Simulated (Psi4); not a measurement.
# Run report: SnHCl3O, single-point calculation (part 1 of 2)

SnHCl3O, computed with wB97X-D/def2-SVP, UKS, core potentials def2 (Psi4 1.11).

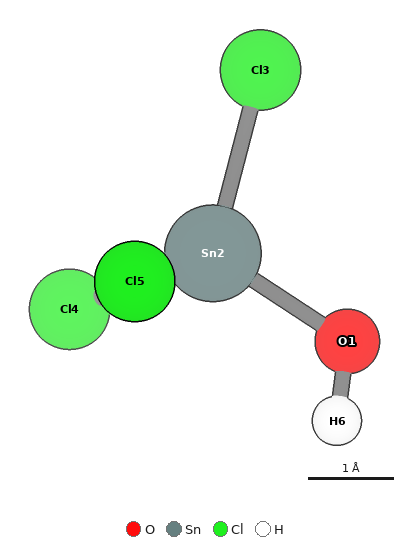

The structure (ball-and-stick view, seen at a tilt; atoms are numbered from 1 in the order of the input). Sticks mark near contacts.

### Key numbers

```csv
quantity,value
outcome,converged
total energy,−1670.359247 hartree
dispersion energy,−0.002199 hartree
basis functions,99
HOMO,−10.03 eV
LUMO,−2.92 eV
dipole moment,2.91 D
hardware,"1 thread of Intel Xeon @ 2.50GHz (Skylake/Cascade Lake), 189 GiB of memory available, shared host"
wall time,61 s (CPU time 40 s; the host was busy)
peak memory,0.62 GiB
```

### The input (job.dat)
```
memory 1600 mb

molecule {
  0 1
  O
  Sn 1 1.931727
  Cl 2 2.280796 1 106.30677
  Cl 2 2.295615 1 110.66232 3 120.0071
  Cl 2 2.9845 1 110.58422 3 -120.10415
  H 1 0.962187 2 113.187 3 178.51219
  symmetry c1
}

set {
  basis def2-SVP
  reference uks
  guess_mix true
}

set reference uhf
set stability_analysis follow
set max_attempts 5
energy("scf")
set reference uks
set stability_analysis none
set guess read
set guess_mix false

energy_value = energy("wb97x-d")
```

Command:
```bash
psi4 -i job.dat -o job.out -n 1
```

### The program's output
```
Psi4 1.11 release

   => Loading Basis Set <=

    Name: DEF2-SVP
    Role: ORBITAL
    Keyword: BASIS

    !!!  WARNING: ECP capability is in beta. Please check occupations closely.  !!!

         ---------------------------------------------------------
                                   SCF
                              UHF Reference
                        1 Threads,   1525 MiB Core
         ---------------------------------------------------------

  ==> Geometry <==

    Molecular point group: c1
    Full point group: C1

    Geometry (in Angstrom), charge = 0, multiplicity = 1:

       Center              X                  Y                   Z               Mass
    ------------   -----------------  -----------------  -----------------  -----------------
         O            0.080651492603    -0.045121853002    -2.155812142698    15.994914619570
         SN           0.080651492603    -0.045121853002    -0.224085142698   119.902201630000
         CL           0.080651492603    -2.234166269854     0.416317023652    34.968852682000
         CL           1.940699842490     1.029084910064     0.585944606442    34.968852682000
         CL          -2.336444419508     1.356253551960     0.825216804325    34.968852682000
         H            0.057686981587     0.839046023078    -2.534657257633     1.007825032230

  Running in c1 symmetry.

  Rotational constants: A =      0.04577  B =      0.03499  C =      0.02770 [cm^-1]
  Rotational constants: A =   1372.08484  B =   1049.00972  C =    830.49281 [MHz]
  Nuclear repulsion =  474.391287639490486

  Charge       = 0
  Multiplicity = 1
  Electrons    = 82
  Nalpha       = 41
  Nbeta        = 41

  ==> Algorithm <==

  SCF Algorithm Type is DF.
  DIIS enabled.
  MOM disabled.
  Fractional occupation disabled.
  Guess Type is SAD.
  Energy threshold   = 1.00e-06
  Density threshold  = 1.00e-06
  Integral threshold = 1.00e-12

  ==> Primary Basis <==

  Basis Set: DEF2-SVP
    Blend: DEF2-SVP
    Number of shells: 43
    Number of basis functions: 99
    Number of Cartesian functions: 105
    Spherical Harmonics?: true
    Max angular momentum: 2

  Core potential: DEF2-SVP
    Number of shells: 4
    Number of ECP primitives: 18
    Number of ECP core electrons: 28
    Max angular momentum: 3

   => Loading Basis Set <=

    Name: (DEF2-SVP AUX)
    Role: JKFIT
    Keyword: DF_BASIS_SCF

  ==> Integral Setup <==

  DFHelper Memory: AOs need 0.052 GiB; user supplied 1.118 GiB.
  SCF_SUBTYPE=INCORE selected. In-core MEM_DF algorithm will be used.
  Using in-core AOs.

  ==> MemDFJK: Density-Fitted J/K Matrices <==

    J tasked:                   Yes
    K tasked:                   Yes
    wK tasked:                   No
    Memory [MiB]:              1144
    Algorithm:                 Core
    Schwarz Cutoff:           1E-12
    Mask sparsity (%):       9.9174
    Fitting Condition:        1E-10

   => Auxiliary Basis Set <=

  Basis Set: (DEF2-SVP AUX)
    Blend: DEF2-UNIVERSAL-JKFIT
    Number of shells: 191
    Number of basis functions: 697
    Number of Cartesian functions: 887
    Spherical Harmonics?: true
    Max angular momentum: 5

  Minimum eigenvalue in the overlap matrix is 2.6334181327E-02.
  Reciprocal condition number of the overlap matrix is 6.7943260184E-03.
    Using symmetric orthogonalization.

  ==> Pre-Iterations <==

  SCF Guess: Superposition of Atomic Densities via on-the-fly atomic UHF (no occupation information).

   -------------------------
    Irrep   Nso     Nmo
   -------------------------
     A         99      99
   -------------------------
    Total      99      99
   -------------------------

  ==> Iterations <==

                           Total Energy        Delta E     RMS |[F,P]|

   @DF-UHF iter SAD: -1664.65897135238788   -1.66466e+03   0.00000e+00
  Mixing beta HOMO/LUMO orbitals (41,42)
   @DF-UHF iter   1: -1666.70439418587625   -2.04542e+00   5.46991e-03 ADIIS/DIIS
   @DF-UHF iter   2: -1666.57147316021269    1.32921e-01   5.74502e-03 ADIIS/DIIS
   @DF-UHF iter   3: -1666.75401605985985   -1.82543e-01   4.34072e-03 ADIIS/DIIS
   @DF-UHF iter   4: -1666.85378601941579   -9.97700e-02   8.02573e-04 ADIIS/DIIS
   @DF-UHF iter   5: -1666.86869831829381   -1.49123e-02   4.51867e-04 ADIIS/DIIS
   @DF-UHF iter   6: -1666.87297316934041   -4.27485e-03   2.88901e-04 ADIIS/DIIS
   @DF-UHF iter   7: -1666.87671596972768   -3.74280e-03   1.84523e-04 ADIIS/DIIS
   @DF-UHF iter   8: -1666.87825671422593   -1.54074e-03   1.11775e-04 ADIIS/DIIS
   @DF-UHF iter   9: -1666.87896616944090   -7.09455e-04   4.10256e-05 DIIS
   @DF-UHF iter  10: -1666.87904016980451   -7.40004e-05   1.32318e-05 DIIS
   @DF-UHF iter  11: -1666.87904663993208   -6.47013e-06   4.91342e-06 DIIS
   @DF-UHF iter  12: -1666.87904711886699   -4.78935e-07   2.31757e-06 DIIS
   @DF-UHF iter  13: -1666.87904728137005   -1.62503e-07   1.40266e-06 DIIS
   @DF-UHF iter  14: -1666.87904737755480   -9.61847e-08   8.23058e-07 DIIS
  Energy and wave function converged.

    Negative totally symmetric eigenvalue detected: -0.008830
    Wavefunction unstable!
    Lowest UHF->UHF stability eigenvalues:
       A -0.008830

    Rotating orbitals by 0.5 * pi / 2 radians along unstable eigenvector.
    Running SCF again with the rotated orbitals.
   @DF-UHF iter  15: -1666.57724447780811   -1.66658e+03   3.31986e-03 ADIIS/DIIS
   @DF-UHF iter  16: -1666.82732407253957   -2.50080e-01   1.67849e-03 ADIIS/DIIS
   @DF-UHF iter  17: -1666.85934341066218   -3.20193e-02   6.42622e-04 ADIIS/DIIS
   @DF-UHF iter  18: -1666.87097456468018   -1.16312e-02   3.22992e-04 ADIIS/DIIS
   @DF-UHF iter  19: -1666.87448025430217   -3.50569e-03   2.16083e-04 ADIIS/DIIS
   @DF-UHF iter  20: -1666.87666785945339   -2.18761e-03   1.55666e-04 ADIIS/DIIS
   @DF-UHF iter  21: -1666.87818128787831   -1.51343e-03   9.55152e-05 DIIS
   @DF-UHF iter  22: -1666.87897098309668   -7.89695e-04   4.64534e-05 DIIS
   @DF-UHF iter  23: -1666.87920325376308   -2.32271e-04   2.57624e-05 DIIS
   @DF-UHF iter  24: -1666.87928528581892   -8.20321e-05   1.56607e-05 DIIS
   @DF-UHF iter  25: -1666.87932477437062   -3.94886e-05   8.46680e-06 DIIS
   @DF-UHF iter  26: -1666.87933862301861   -1.38486e-05   3.38726e-06 DIIS
   @DF-UHF iter  27: -1666.87934013848803   -1.51547e-06   1.55740e-06 DIIS
   @DF-UHF iter  28: -1666.87934017983412   -4.13461e-08   8.46909e-07 DIIS
    Wavefunction stable under totally symmetric rotations.
    Lowest totally symmetric eigenvalue: 0.016892
    Lowest UHF->UHF stability eigenvalues:
       A 0.016892

    Stability analysis over.

  ==> Post-Iterations <==

   @Spin Contamination Metric:   1.277491227E-01
   @S^2 Expected:                0.000000000E+00
   @S^2 Observed:                1.277491227E-01
   @S   Expected:                0.000000000E+00
   @S   Observed:                0.000000000E+00

    Orbital Energies [Eh]
    ---------------------

    Alpha Occupied:

       1A   -104.833704     2A   -104.833134     3A   -104.777639
       4A    -20.604952     5A    -10.595995     6A    -10.595620
       7A    -10.534774     8A     -8.069995     9A     -8.069718
      10A     -8.067693    11A     -8.067455    12A     -8.067218
      13A     -8.067042    14A     -8.015639    15A     -8.005727
      16A     -8.005696    17A     -5.994305    18A     -4.186508
      19A     -4.185039    20A     -4.183320    21A     -1.471494
      22A     -1.459075    23A     -1.452647    24A     -1.448797
      25A     -1.448582    26A     -1.319589    27A     -1.121408
      28A     -1.103890    29A     -1.039775    30A     -0.735008
      31A     -0.643995    32A     -0.566646    33A     -0.559608
      34A     -0.533359    35A     -0.515041    36A     -0.503727
      37A     -0.499535    38A     -0.493413    39A     -0.464806
      40A     -0.438666    41A     -0.438167

    Alpha Virtual:

      42A     -0.036544    43A      0.106613    44A      0.111477
      45A      0.130004    46A      0.206729    47A      0.257715
      48A      0.324405    49A      0.356361    50A      0.382863
      51A      0.451789    52A      0.457440    53A      0.519649
      54A      0.589668    55A      0.674109    56A      0.760424
      57A      0.768290    58A      0.817136    59A      0.848651
      60A      0.989642    61A      0.999171    62A      0.999511
      63A      1.002308    64A      1.005672    65A      1.022138
      66A      1.026458    67A      1.031206    68A      1.053741
      69A      1.058240    70A      1.068718    71A      1.069442
      72A      1.073040    73A      1.091056    74A      1.125425
      75A      1.138749    76A      1.153020    77A      1.159247
      78A      1.210928    79A      1.226933    80A      1.261505
      81A      1.285457    82A      1.300756    83A      1.373214
      84A      1.399946    85A      1.501864    86A      1.555257
      87A      1.568346    88A      1.678857    89A      1.872839
      90A      2.518000    91A      2.980600    92A      3.088063
      93A      3.296430    94A      3.299176    95A      4.064036
      96A     15.028965    97A     15.588347    98A     15.772261
      99A     52.330978

    Beta Occupied:

       1A   -104.834206     2A   -104.833584     3A   -104.773706
       4A    -20.607221     5A    -10.596523     6A    -10.596092
       7A    -10.530891     8A     -8.071676     9A     -8.071211
      10A     -8.068079    11A     -8.067952    12A     -8.067619
      13A     -8.067448    14A     -8.003547    15A     -8.003528
      16A     -7.998938    17A     -5.996088    18A     -4.187671
      19A     -4.186629    20A     -4.184241    21A     -1.473314
      22A     -1.460019    23A     -1.455148    24A     -1.449988
      25A     -1.449918    26A     -1.325532    27A     -1.125549
      28A     -1.107932    29A     -1.002114    30A     -0.740172
      31A     -0.652216    32A     -0.572321    33A     -0.570958
      34A     -0.540082    35A     -0.518438    36A     -0.506073
      37A     -0.501693    38A     -0.494107    39A     -0.430924
      40A     -0.430436    41A     -0.404154

    Beta Virtual:

      42A     -0.041519    43A      0.098346    44A      0.110251
      45A      0.120161    46A      0.203836    47A      0.257293
      48A      0.320801    49A      0.347183    50A      0.379872
      51A      0.445139    52A      0.448906    53A      0.511087
      54A      0.586590    55A      0.671063    56A      0.762581
      57A      0.773432    58A      0.817603    59A      0.847479
      60A      0.986911    61A      0.997017    62A      0.998453
      63A      1.000719    64A      1.004286    65A      1.024713
      66A      1.027707    67A      1.035005    68A      1.071061
      69A      1.072353    70A      1.079215    71A      1.080107
      72A      1.091696    73A      1.108919    74A      1.123254
      75A      1.140000    76A      1.153554    77A      1.158831
      78A      1.212139    79A      1.228777    80A      1.259344
      81A      1.287651    82A      1.299427    83A      1.371803
      84A      1.416290    85A      1.499909    86A      1.553583
      87A      1.565910    88A      1.678774    89A      1.871236
      90A      2.516866    91A      2.975401    92A      3.083090
      93A      3.293236    94A      3.297047    95A      4.062521
      96A     15.024651    97A     15.587526    98A     15.771499
      99A     52.330306

    Final Occupation by Irrep:
              A
    DOCC [    41 ]
    SOCC [     0 ]
    NA   [    41 ]
    NB   [    41 ]

  @DF-UHF Final Energy: -1666.87934017983412

   => Energetics <=

    Nuclear Repulsion Energy =            474.3912876394904856
    One-Electron Energy =               -3330.5659536402749836
    Two-Electron Energy =                1189.2953258209502110
    Total Energy =                      -1666.8793401798341165

  UHF NO Occupations:
  HONO-2 :   39  A 1.9996993
  HONO-1 :   40  A 1.9996848
  HONO-0 :   41  A 1.9349273
  LUNO+0 :   42  A 0.0650727
  LUNO+1 :   43  A 0.0003152
  LUNO+2 :   44  A 0.0003007
  LUNO+3 :   45  A 0.0001494

Computation Completed

Properties will be evaluated at   0.000000,   0.000000,   0.000000 [a0]

Properties computed using the SCF density matrix

 Multipole Moments:

 ------------------------------------------------------------------------------------
     Multipole            Electronic (a.u.)      Nuclear  (a.u.)        Total (a.u.)
 ------------------------------------------------------------------------------------

 L = 1.  Multiply by 2.5417464519 to convert [e a0] to [Debye]
 Dipole X            :          6.2394475           -5.4411842            0.7982633
 Dipole Y            :         -3.7815363            3.8839876            0.1024512
 Dipole Z            :        -12.6210376           12.0112993           -0.6097383
 Magnitude           :                                                    1.0097036
```
